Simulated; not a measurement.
# Hf3AlN: from a guess to a relaxed structure, part 3 of 3

The task: take a trial cell of Hf3AlN to zero force and stress.

DFT PBE, scalar-relativistic, plane waves, PAW. Earlier steps stand in the parts before.

## 5. Relaxation on the finer mesh

The end of the coarse run is made exact in the group found at a tolerance of 0.06 Å and reduced to its primitive cell.

The input, input.yaml:

```yaml
crystal:
  lattice:
    - [5.6173893504, 0.0, 0.0]
    - [-2.8086946752, 4.8648018804, 0.0]
    - [0.0, 0.0, 3.4662815541]
  atoms:
    - { symbol: Hf, position: [0.5, 0.0, 0.5] }
    - { symbol: Hf, position: [0.0, 0.5, 0.5] }
    - { symbol: Hf, position: [0.5, 0.5, 0.5] }
    - { symbol: Al, position: [0.0, 0.0, 0.0] }
    - { symbol: "N", position: [0.0, 0.0, 0.5] }
basis:
  ecutwfc: 420
kpoints:
  mp_grid: { grid: [12, 12, 12] }
hamiltonian:
  xc: pbe
scf:
  occupations: { method: gaussian, width: 0.1 }
output:
  forces: true
  stress: true
  eigenvalues: true
  write_density: true
  write_potential: true
  elf: true
  volumetric_format: npy
relax:
  adjacent_minimum: "off"
  f_tol: 0.01
  max_steps: 80
  cell: { stress_tol: 0.05 }
```

The run is started by

```bash
$ dft run input.yaml --threads 1 --pin off --max-ram 2560MiB --backend cpu --events-out ev --progress --plain --runs-dir out
```

The program printed:

```text
Warning: RAYON_NUM_THREADS=1 ignored (pool sized by the plan → 1); use --threads N
Engine: dft, aarch64-unknown-linux-gnu
Pseudopotentials: kind: paw
Pseudopotential: Hf, paw, valence charge 26, recommended cutoff 420 eV (normal), Hf.paw
Pseudopotential: Al, paw, valence charge 3, recommended cutoff 420 eV (normal), Al.paw
Pseudopotential: N, paw, valence charge 5, recommended cutoff 420 eV (normal), N.paw
Functional definition: PBE
  parameter kappa = 0.804
  parameter beta = 0.06672455060314922
  exchange = pbe_x(kappa = kappa, mu = beta*pi^2/3)
  correlation = pbe_c(beta = beta)
Crystal: 5 atoms, lattice volume = 94.725 Å³
Basis set: ecut = 420 eV, 1847 PW (Γ), exchange–correlation on 80×80×48 points (8 copies of the dense FFT grid, shifted against one another)
Bands: 52, of which v1, the nominal top of the filled ones, is band 43 counted from 1 (42 counted from 0)
Symmetry: 24 space group operations
Space group: P6/mmm (ITA 191), of the structure as read, at distance tolerance 4.6e-5 Å
k-points: 133 of 1728
Non-local potential: Hf, projectors of the file, l = 0: 3, l = 1: 2, l = 2: 2, l = 3: 3
Non-local potential: Al, projectors of the file, l = 0: 2, l = 1: 2, l = 2: 1
Non-local potential: N, projectors of the file, l = 0: 2, l = 1: 2, l = 2: 1
PAW form: soft (Blöchl's): semilocal exchange-correlation on the pseudo side does not see the compensation charge
PAW one-centre angular grid: Hf, 590 points (default); XC on 64 Gauss nodes
PAW one-centre angular grid: Al, 110 points (default); XC on 64 Gauss nodes
PAW one-centre angular grid: N, 110 points (default); XC on 64 Gauss nodes
Initial density: superposition of atomic densities (neutral atoms: chi_scale 0, normalization atom), corrected by the library's trained network
Initial wavefunctions: pseudopotential atomic-orbital guess
Functional: x = pbe(κ = 0.804, μ = 0.2195149727645171), c = pbe(β = 0.06672455060314922)
SCF iter   1: F=—  HF=-48083.998024 eV  |F-HF|=—  |Δ(HF+E_count)|=         —  Δρ=7.09e-3  dr2=8.14e-2  ethr=1.77e-3  ⟨swp⟩=5.4  Hψ=22185  notcnv=0  defer=21
preconditioner: auto → Kerker (q_TF=auto, 2.685 Å⁻¹)  [metal: Δε(μ)=0.012 eV  Ē_g=16.573 eV  σ=0.100 eV  W_gap=0.07  n_scr=32 (ndim 8)  ℏωp=34.1 eV  f_vac=0.000  D(μ)=3.09/eV (n_scr^D=26)]
SCF iter   2: F=—  HF=-48083.986726 eV  |F-HF|=—  |Δ(HF+E_count)|=   1.13e-2  Δρ=3.75e-3  dr2=1.80e-2  ethr=9.46e-5  ⟨swp⟩=2.0  Hψ=10102  notcnv=0  defer=48
SCF iter   3: F=—  HF=-48083.983900 eV  |F-HF|=—  |Δ(HF+E_count)|=   2.83e-3  Δρ=1.59e-3  dr2=3.97e-3  ethr=2.10e-5  ⟨swp⟩=2.0  Hψ=7162  notcnv=0  defer=48
SCF iter   4: F=—  HF=-48083.983391 eV  |F-HF|=—  |Δ(HF+E_count)|=   5.08e-4  Δρ=5.84e-4  dr2=2.83e-4  ethr=4.62e-6  ⟨swp⟩=2.0  Hψ=11410  notcnv=0  defer=48
SCF iter   5: F=—  HF=-48083.983250 eV  |F-HF|=—  |Δ(HF+E_count)|=   1.41e-4  Δρ=2.84e-4  dr2=8.51e-5  ethr=3.30e-7  ⟨swp⟩=2.0  Hψ=11319  notcnv=0  defer=48
SCF iter   6: F=—  HF=-48083.983683 eV  |F-HF|=—  |Δ(HF+E_count)|=   4.33e-4  Δρ=9.56e-5  dr2=1.33e-5  ethr=9.90e-8  ⟨swp⟩=2.0  Hψ=10232  notcnv=0  defer=51
SCF iter   7: F=—  HF=-48083.983682 eV  |F-HF|=—  |Δ(HF+E_count)|=   1.29e-6  Δρ=2.83e-5  dr2=1.44e-6  ethr=1.55e-8  ⟨swp⟩=2.0  Hψ=10514  notcnv=0  defer=51
SCF iter   8: F=—  HF=-48083.983682 eV  |F-HF|=—  |Δ(HF+E_count)|=   4.57e-7  Δρ=6.36e-6  dr2=1.14e-7  ethr=1.67e-9  ⟨swp⟩=2.0  Hψ=10614  notcnv=0  defer=51
SCF iter   9: F=-48083.983682 eV  HF=-48083.983682 eV  |F-HF|=3.83e-9  |Δ(HF+E_count)|=   2.61e-8  Δρ=1.51e-6  dr2=5.11e-9  ethr=1.16e-10  ⟨swp⟩=12.4  Hψ=47055  notcnv=0
SCF 1 converged in 9 iterations: F = -48083.983682 eV  dr2 = 5.11e-9
relax step   1: F+E_penalty+E_count = -48083.98368171 eV  Δ(F+E_penalty+E_count) = +0.000e0 eV  max|allowed force component| = 3.328e-28 eV/Å  Δτ_max = 0.0000 Å  P = -0.368 GPa  Ω = 94.725 Å³  (9 SCF iters, dr2 threshold 1.00e-7 eV, accepted)
Crystal: 5 atoms, lattice volume = 94.059 Å³
Basis set: ecut = 420 eV, 1835 PW (Γ), exchange–correlation on 80×80×48 points (8 copies of the dense FFT grid, shifted against one another)
Initial density: handed on by an earlier stage of this run
Initial wavefunctions: those handed on with the density
iter 1 solved again at ethr=6.04e-7 eV; its pass at ethr=3.10e-3 eV (dr2=5.20e-4 eV) is discarded
SCF iter   1: F=—  HF=-48083.983935 eV  |F-HF|=—  |Δ(HF+E_count)|=         —  Δρ=5.64e-4  dr2=5.62e-4  ethr=6.04e-7  ⟨swp⟩=2.0  Hψ=28812  notcnv=0
preconditioner: auto → Kerker (q_TF=auto, 2.688 Å⁻¹)  [metal: Δε(μ)=0.006 eV  Ē_g=16.617 eV  σ=0.100 eV  W_gap=0.04  n_scr=32 (ndim 8)  ℏωp=34.2 eV  f_vac=0.000  D(μ)=3.25/eV (n_scr^D=26)]
SCF iter   2: F=—  HF=-48083.983839 eV  |F-HF|=—  |Δ(HF+E_count)|=   9.64e-5  Δρ=3.36e-4  dr2=2.42e-4  ethr=6.04e-7  ⟨swp⟩=1.0  Hψ=6919  notcnv=0
SCF iter   3: F=—  HF=-48083.984218 eV  |F-HF|=—  |Δ(HF+E_count)|=   3.79e-4  Δρ=7.83e-5  dr2=8.41e-6  ethr=2.81e-7  ⟨swp⟩=2.1  Hψ=10835  notcnv=0
SCF iter   4: F=—  HF=-48083.984206 eV  |F-HF|=—  |Δ(HF+E_count)|=   1.15e-5  Δρ=4.93e-5  dr2=2.42e-6  ethr=9.78e-9  ⟨swp⟩=2.0  Hψ=12656  notcnv=0
SCF iter   5: F=-48083.984206 eV  HF=-48083.984206 eV  |F-HF|=1.58e-7  |Δ(HF+E_count)|=   2.89e-7  Δρ=1.95e-5  dr2=3.11e-7  ethr=5.81e-10  ⟨swp⟩=6.8  Hψ=50622  notcnv=0
SCF 2 converged in 5 iterations: F = -48083.984206 eV  dr2 = 3.11e-7
relax step   2: F+E_penalty+E_count = -48083.98420605 eV  Δ(F+E_penalty+E_count) = -5.243e-4 eV  max|allowed force component| = 1.164e-28 eV/Å  Δτ_max = 0.0000 Å  P = +0.280 GPa  Ω = 94.059 Å³  energy of the carried Pulay correction = +5.750e-4 eV  (5 SCF iters, dr2 threshold 5.00e-7 eV, rejected (line search))
Crystal: 5 atoms, lattice volume = 94.395 Å³
iter 1 solved again at ethr=2.07e-7 eV; its pass at ethr=3.10e-3 eV (dr2=1.78e-4 eV) is discarded
SCF iter   1: F=—  HF=-48083.983955 eV  |F-HF|=—  |Δ(HF+E_count)|=         —  Δρ=3.29e-4  dr2=1.94e-4  ethr=2.07e-7  ⟨swp⟩=2.0  Hψ=28334  notcnv=0
preconditioner: auto → Kerker (q_TF=auto, 2.686 Å⁻¹)  [metal: Δε(μ)=0.010 eV  Ē_g=16.613 eV  σ=0.100 eV  W_gap=0.05  n_scr=32 (ndim 8)  ℏωp=34.2 eV  f_vac=0.000  D(μ)=3.26/eV (n_scr^D=26)]
SCF iter   2: F=—  HF=-48083.983927 eV  |F-HF|=—  |Δ(HF+E_count)|=   2.80e-5  Δρ=1.87e-4  dr2=7.16e-5  ethr=2.07e-7  ⟨swp⟩=1.5  Hψ=6986  notcnv=0
SCF iter   3: F=—  HF=-48083.984348 eV  |F-HF|=—  |Δ(HF+E_count)|=   4.21e-4  Δρ=6.50e-5  dr2=7.15e-6  ethr=8.33e-8  ⟨swp⟩=2.0  Hψ=11054  notcnv=0
SCF iter   4: F=—  HF=-48083.984342 eV  |F-HF|=—  |Δ(HF+E_count)|=   6.32e-6  Δρ=2.62e-5  dr2=7.66e-7  ethr=8.31e-9  ⟨swp⟩=2.0  Hψ=12616  notcnv=0
SCF iter   5: F=—  HF=-48083.984341 eV  |F-HF|=—  |Δ(HF+E_count)|=   1.83e-7  Δρ=1.35e-5  dr2=1.18e-7  ethr=8.91e-10  ⟨swp⟩=2.0  Hψ=12642  notcnv=0
SCF iter   6: F=—  HF=-48083.984341 eV  |F-HF|=—  |Δ(HF+E_count)|=   2.69e-8  Δρ=3.02e-6  dr2=9.93e-9  ethr=1.37e-10  ⟨swp⟩=2.0  Hψ=12624  notcnv=0
SCF iter   7: F=—  HF=-48083.984341 eV  |F-HF|=—  |Δ(HF+E_count)|=   6.80e-9  Δρ=7.65e-7  dr2=1.01e-9  ethr=1.15e-11  ⟨swp⟩=3.0  Hψ=15461  notcnv=0
SCF iter   8: F=—  HF=-48083.984341 eV  |F-HF|=—  |Δ(HF+E_count)|=  7.20e-10  Δρ=3.00e-7  dr2=1.63e-10  ethr=1.18e-12  ⟨swp⟩=2.0  Hψ=12650  notcnv=0
SCF iter   9: F=-48083.984341 eV  HF=-48083.984341 eV  |F-HF|=1.46e-11  |Δ(HF+E_count)|=  6.55e-11  Δρ=8.07e-8  dr2=1.04e-11  ethr=1.00e-12  ⟨swp⟩=6.3  Hψ=34476  notcnv=0
the search or the solves at the SCF's close seem to have found levels that the self-consistency loop had missed (the run counts 1). By its estimate they hold under 1e-12 electrons; where the run keeps them, the occupations were computed again with them
SCF 3 converged in 9 iterations: F = -48083.984341 eV  dr2 = 1.04e-11
relax step   3: F+E_penalty+E_count = -48083.98434136 eV  Δ(F+E_penalty+E_count) = -6.597e-4 eV  max|allowed force component| = 1.810e-28 eV/Å  Δτ_max = 0.0000 Å  P = -0.034 GPa  Ω = 94.395 Å³  energy of the carried Pulay correction = +2.830e-4 eV  (9 SCF iters, accepted)
Crystal: 5 atoms, lattice volume = 94.380 Å³
iter 1 solved again at ethr=1.09e-8 eV; its pass at ethr=3.10e-3 eV (dr2=9.33e-6 eV) is discarded
SCF iter   1: F=—  HF=-48083.983934 eV  |F-HF|=—  |Δ(HF+E_count)|=         —  Δρ=9.49e-5  dr2=1.00e-5  ethr=1.09e-8  ⟨swp⟩=2.0  Hψ=27516  notcnv=0
preconditioner: auto → Kerker (q_TF=auto, 2.686 Å⁻¹)  [metal: Δε(μ)=0.006 eV  Ē_g=16.612 eV  σ=0.100 eV  W_gap=0.03  n_scr=32 (ndim 8)  ℏωp=34.2 eV  f_vac=0.000  D(μ)=3.28/eV (n_scr^D=26)]
SCF iter   2: F=—  HF=-48083.984369 eV  |F-HF|=—  |Δ(HF+E_count)|=   4.35e-4  Δρ=3.85e-5  dr2=1.32e-6  ethr=1.09e-8  ⟨swp⟩=2.0  Hψ=10944  notcnv=0
SCF iter   3: F=—  HF=-48083.984369 eV  |F-HF|=—  |Δ(HF+E_count)|=   3.59e-7  Δρ=1.81e-5  dr2=3.73e-7  ethr=1.54e-9  ⟨swp⟩=1.1  Hψ=6929  notcnv=0
SCF iter   4: F=—  HF=-48083.984369 eV  |F-HF|=—  |Δ(HF+E_count)|=   9.83e-8  Δρ=4.74e-6  dr2=3.94e-8  ethr=4.70e-11  ⟨swp⟩=6.8  Hψ=48860  notcnv=0
SCF iter   5: F=-48083.984369 eV  HF=-48083.984369 eV  |F-HF|=1.26e-8  |Δ(HF+E_count)|=   1.89e-8  Δρ=2.75e-6  dr2=1.50e-8  ethr=4.59e-11  ⟨swp⟩=8.3  Hψ=44188  notcnv=0
SCF 4 converged in 5 iterations: F = -48083.984369 eV  dr2 = 1.50e-8
relax step   4: F+E_penalty+E_count = -48083.98436869 eV  Δ(F+E_penalty+E_count) = -2.732e-5 eV  max|allowed force component| = 1.570e-29 eV/Å  Δτ_max = 0.0000 Å  P = -0.000 GPa  Ω = 94.380 Å³  energy of the carried Pulay correction = +2.938e-4 eV  (5 SCF iters, dr2 threshold 4.05e-8 eV, accepted)
Initial wavefunctions: pseudopotential atomic-orbital guess (no wavefunctions were taken with the density)
iter 1 solved again at ethr=6.69e-8 eV; its pass at ethr=3.10e-3 eV (dr2=5.75e-5 eV) is discarded
SCF iter   1: F=—  HF=-48083.983653 eV  |F-HF|=—  |Δ(HF+E_count)|=         —  Δρ=1.30e-5  dr2=6.99e-8  ethr=6.69e-8  ⟨swp⟩=3.2  Hψ=40180  notcnv=0
preconditioner: auto → Kerker (q_TF=auto, 2.686 Å⁻¹)  [metal: Δε(μ)=0.005 eV  Ē_g=16.612 eV  σ=0.100 eV  W_gap=0.03  n_scr=32 (ndim 8)  ℏωp=34.2 eV  f_vac=0.000  D(μ)=3.29/eV (n_scr^D=26)]
SCF iter   2: F=—  HF=-48083.984089 eV  |F-HF|=—  |Δ(HF+E_count)|=   4.36e-4  Δρ=6.15e-6  dr2=1.72e-8  ethr=8.13e-11  ⟨swp⟩=3.1  Hψ=17620  notcnv=0
SCF iter   3: F=—  HF=-48083.984089 eV  |F-HF|=—  |Δ(HF+E_count)|=   3.60e-9  Δρ=3.67e-6  dr2=6.41e-9  ethr=2.00e-11  ⟨swp⟩=2.7  Hψ=11113  notcnv=0
SCF iter   4: F=—  HF=-48083.984089 eV  |F-HF|=—  |Δ(HF+E_count)|=   2.51e-9  Δρ=9.24e-7  dr2=1.10e-9  ethr=7.46e-12  ⟨swp⟩=2.0  Hψ=11036  notcnv=0
SCF iter   5: F=—  HF=-48083.984089 eV  |F-HF|=—  |Δ(HF+E_count)|=  4.95e-10  Δρ=6.13e-7  dr2=4.87e-10  ethr=1.28e-12  ⟨swp⟩=2.0  Hψ=12160  notcnv=0
SCF iter   6: F=—  HF=-48083.984089 eV  |F-HF|=—  |Δ(HF+E_count)|=  5.09e-11  Δρ=2.88e-7  dr2=1.64e-10  ethr=1.00e-12  ⟨swp⟩=1.1  Hψ=6926  notcnv=0
SCF iter   7: F=-48083.984089 eV  HF=-48083.984089 eV  |F-HF|=1.46e-11  |Δ(HF+E_count)|=  2.18e-11  Δρ=4.26e-8  dr2=1.59e-12  ethr=1.00e-12  ⟨swp⟩=5.1  Hψ=34816  notcnv=0
SCF 5 converged in 7 iterations: F = -48083.984089 eV  dr2 = 1.59e-12
relax step   5: F+E_penalty+E_count = -48083.98408897 eV  Δ(F+E_penalty+E_count) = +2.797e-4 eV  max|allowed force component| = 1.599e-29 eV/Å  Δτ_max = 0.0000 Å  P = -0.004 GPa  Ω = 94.380 Å³  stress off target by 7.94e-3 GPa  SCF on the basis re-selected at this cell (its energy is not comparable with the rows above)  (7 SCF iters)
basis re-selected at this cell: Δ(F+E_penalty+E_count) = +2.797e-4 eV, ΔP = -0.004 GPa vs the last step (what re-selecting the basis moved, of the pressure what is left beyond the Pulay correction that the steps carried, after the strain that the cell walked since its last selection, with what the two solves' SCF thresholds leave and, on support functions, any second-order correction that the steps lacked; it is no measure of the basis error at this ecutwfc). This SCF's stress stands 7.94e-3 GPa from its target on what of the cell is left free (relax.cell.stress_tol is 5.00e-2 GPa) and its largest allowed force component is 1.60e-29 eV/Å (relax.f_tol is 1.00e-2 eV/Å): within both
SCF converged after 7 iterations
Free energy (F): -48083.984089 eV
Harris-Foulkes:  -48083.984089 eV  (|F-HF|=1.46e-11)
Internal energy: -48083.967649 eV  (E = F + TS)
E sigma→0 (E₀):  -48083.975869 eV
Entropy (-TS):   -0.016440 eV (-3.288 meV/atom)
Fermi energy:    15.945799 eV
--- Per-component energies (eV) ---
  E_band       = -135.481839
  E_kinetic    = 1432.335087
  E_local      = -18485.937626  (includes V_loc(G=0)·N_el)
  E_nonlocal   = -3677.149358
  E_hartree    = 8627.596329
  E_xc         = -1000.524785
  E_vxc        = -904.598133  (∫ρ·V_xc dr)
  E_paw        = -21377.520056  (= ΣΔE_a)
  E_vpaw       = 4244.675516  (= ΣTr[D̂ρ^β])
  E_aug_tail   = 0.000088  (compensation charges beyond the density's cutoff)
  E_ewald      = -13602.767328
  E_smearing   = -0.016440  (= −TS)
  E_closure    = 0.000000  (closes the sum)
  Σ components = -48083.984089   (vs F -48083.984089, Δ=0.00e0)
--- Forces (eV/Å), atoms counted from 1 ---
  atom   1  Hf     0.00000000     0.00000000     0.00000000
  atom   2  Hf    -0.00000000    -0.00000000     0.00000000
  atom   3  Hf     0.00000000     0.00000000     0.00000000
  atom   4  Al     0.00000000    -0.00000000     0.00000000
  atom   5  N      0.00000000     0.00000000     0.00000000
  max |Σ_I F_I| component: 1.68e-29 eV/Å
--- Stress (GPa, compression-positive) ---
       -0.002350       0.000000       0.000000
       -0.000000      -0.002350      -0.000000
        0.000000      -0.000000      -0.007944
  P = ⅓ Tr σ = -0.0042 GPa (-0.042 kbar)
--- Band table (eV; the first three rows and the last of 133) ---
  k-point 0: bands = ["-46.0794", "-45.9412", "-45.9412", "-15.5964", "-15.1530", "-15.1530", "-14.7069", "-14.5041", "-14.5041", "-14.3561", "-13.9879", "-13.9879", "0.2066", "3.9561", "3.9767", "3.9767", "3.9817", "3.9817", "3.9821", "3.9856", "3.9960", "3.9960", "3.9975", "4.0063", "4.0165", "4.0165", "4.0660", "4.0660", "4.0779", "4.0834", "4.0834", "4.0865", "4.0865", "4.1323", "10.0994", "10.9755", "11.3699", "11.3699", "13.3794", "13.5777", "13.5777", "15.9887", "16.0831", "16.0867", "16.0867", "17.2379", "17.2379", "17.7884", "19.2888", "19.2888", "19.8673", "19.8673"]
  k-point 1: bands = ["-46.0790", "-45.9408", "-45.9408", "-15.5947", "-15.1516", "-15.1516", "-14.7197", "-14.5148", "-14.5148", "-14.3553", "-13.9872", "-13.9872", "0.2402", "3.9562", "3.9769", "3.9769", "3.9824", "3.9824", "3.9832", "3.9849", "3.9953", "3.9953", "3.9964", "4.0069", "4.0161", "4.0161", "4.0663", "4.0663", "4.0778", "4.0824", "4.0824", "4.0869", "4.0869", "4.1324", "10.0918", "10.9033", "11.4023", "11.4023", "13.4774", "13.6486", "13.6486", "15.6235", "16.0397", "16.2137", "16.2137", "16.7438", "16.7438", "18.3185", "19.8223", "19.8223", "19.8884", "19.8884"]
  k-point 2: bands = ["-46.0778", "-45.9398", "-45.9398", "-15.5903", "-15.1478", "-15.1478", "-14.7542", "-14.5439", "-14.5439", "-14.3531", "-13.9853", "-13.9853", "0.3348", "3.9564", "3.9775", "3.9775", "3.9827", "3.9846", "3.9846", "3.9863", "3.9934", "3.9934", "3.9934", "4.0086", "4.0152", "4.0152", "4.0672", "4.0672", "4.0776", "4.0799", "4.0799", "4.0879", "4.0879", "4.1327", "9.8878", "10.9398", "11.4993", "11.4993", "13.7288", "13.8338", "13.8338", "14.8704", "15.8768", "15.8768", "16.1682", "16.6051", "16.6051", "19.2645", "19.9479", "19.9479", "20.4742", "20.5586"]
  k-point 132: bands = ["-46.0049", "-46.0049", "-45.9357", "-15.0083", "-15.0083", "-14.9798", "-14.7784", "-14.7784", "-14.6620", "-14.5479", "-14.5479", "-14.1602", "0.9339", "3.9861", "3.9861", "3.9953", "3.9962", "4.0009", "4.0009", "4.0075", "4.0097", "4.0097", "4.0097", "4.0150", "4.0150", "4.0242", "4.0242", "4.0469", "4.0469", "4.0503", "4.0602", "4.0695", "4.0695", "4.0855", "8.3309", "11.0608", "11.0608", "13.9220", "13.9220", "15.1764", "15.2183", "15.2183", "15.2821", "15.2821", "15.9500", "18.8082", "18.8082", "18.9528", "19.3663", "19.7726", "19.7726", "19.9117"]
--- Relaxed structure (4 steps of the walk, 3 accepted, 1 SCFs on fresh bases) ---
  F+E_penalty+E_count = -48083.98408897 eV   max|allowed force component| = 1.599e-29 eV/Å   (the final SCF, on the basis selected at the relaxed cell)
  cell:  # Å, volume = 94.3795 Å³
    - [5.6102432817968255, -2.52905479670533e-33, 2.4708087086117016e-19]
    - [-2.8051216408984128, 4.85861320344703, -1.2354043543058508e-19]
    - [1.5246439433214189e-19, 0.0, 3.4624514635603507]
  atoms:
    - { symbol: Hf, position: [0.5, 3.2990893766714075e-37, 0.4999999999999999] }
    - { symbol: Hf, position: [-2.776916365331944e-17, 0.49999999999999994, 0.4999999999999999] }
    - { symbol: Hf, position: [0.5, 0.49999999999999994, 0.4999999999999999] }
    - { symbol: Al, position: [-4.2669005773939564e-36, -1.3196357506683323e-36, 0.0] }
    - { symbol: N, position: [3.009265538105056e-36, 1.1546812818347912e-36, 0.4999999999999999] }
```

Wall time 3.7 min (1 thread of Arm Neoverse V2, shared host); peak memory 0.69 GiB.

The steps of the relaxation:

| step | energy from step 1 (eV/cell) | largest force component (eV/Å) | pressure (GPa) | volume (Å³) |
| --- | --- | --- | --- | --- |
| 1 | 0.0000 | 0.0000 | -0.37 | 94.72 |
| 2 | -0.0005 | 0.0000 | 0.28 | 94.06 |
| 3 | -0.0007 | 0.0000 | -0.03 | 94.39 |
| 4 | -0.0007 | 0.0000 | 0.00 | 94.38 |
| 5 | -0.0004 | 0.0000 | 0.00 | 94.38 |

Step 1 is the start. Step 5 repeats the geometry before it on a plane-wave basis chosen anew for that cell, so its energy need not be comparable with the rows above. Step 2 was tried and not accepted.

|  | before | after | change |
| --- | --- | --- | --- |
| a (Å) | 5.617 | 5.610 | -0.1 % |
| b (Å) | 5.617 | 5.610 | -0.1 % |
| c (Å) | 3.466 | 3.462 | -0.1 % |
| volume (Å³/atom) | 18.94 | 18.88 | -0.4 % |
| shortest distance (Å) | 1.733 | 1.731 | -0.1 % |
| space group (0.01 Å) | P6/mmm | P6/mmm | same |

Forces and stress were held to the start's 24 operations: a distortion of lower symmetry was not tested.

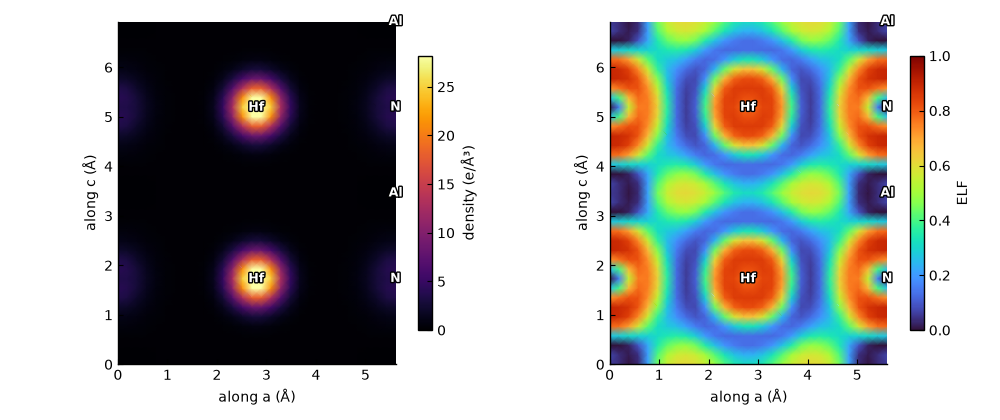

Density (left) and ELF (right) in a lattice plane of the grid's cell (edges 5.61 and 3.46 Å, at 0.000 of the third edge), which holds Hf and Al and N. Only atoms in the plane are labelled; the density scale stops at 28.18 e/Å³. Both are smooth fields of the valence electrons: close to the nuclei they are not physical.

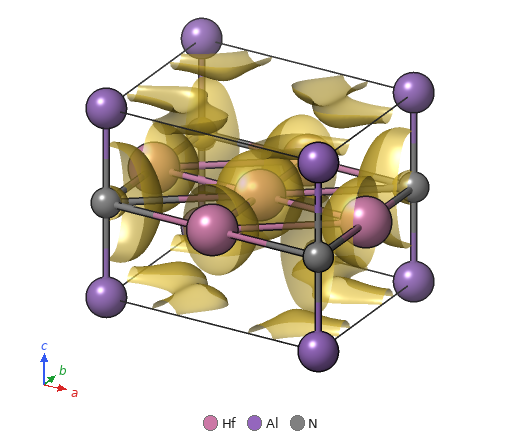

Surface of ELF = 0.57, drawn in one cell.

Maxima of ELF outside the ion cores: 0.90 on the N–Al line, 0.6 Å from N; 0.63 beside Al, off the lines to its neighbours, 1.7 Å from Al; 0.45 between the atoms, 1.5 Å from Hf.

## 6. What came out

The summary covers parts 1 to 3. Changes of volume or cell count from the first structure of part 1.

| quantity | value |
| --- | --- |
| symmetry at the end (tolerance 0.05 Å) | space group P6/mmm (No. 191) |
| conventional cell | a = 5.610 Å, b = 5.610 Å, c = 3.462 Å, α = 90.00°, β = 90.00°, γ = 120.00° |
| volume | 18.88 Å³/atom |
| energy over the elements (uncorrected; H, N, O, F and Cl as molecules) | +0.33 eV/atom |
| gap on the mesh | none (metal) |

**Reading.** The space group P6/mmm (No. 191) is kept, and the volume per atom shrinks by 0.7 % from the first guess. The formation energy is positive, so the separate elements lie lower. No finished test with a distortion of lower symmetry is shown, so the end may be a saddle point. Spin-orbit coupling is left out for Hf.
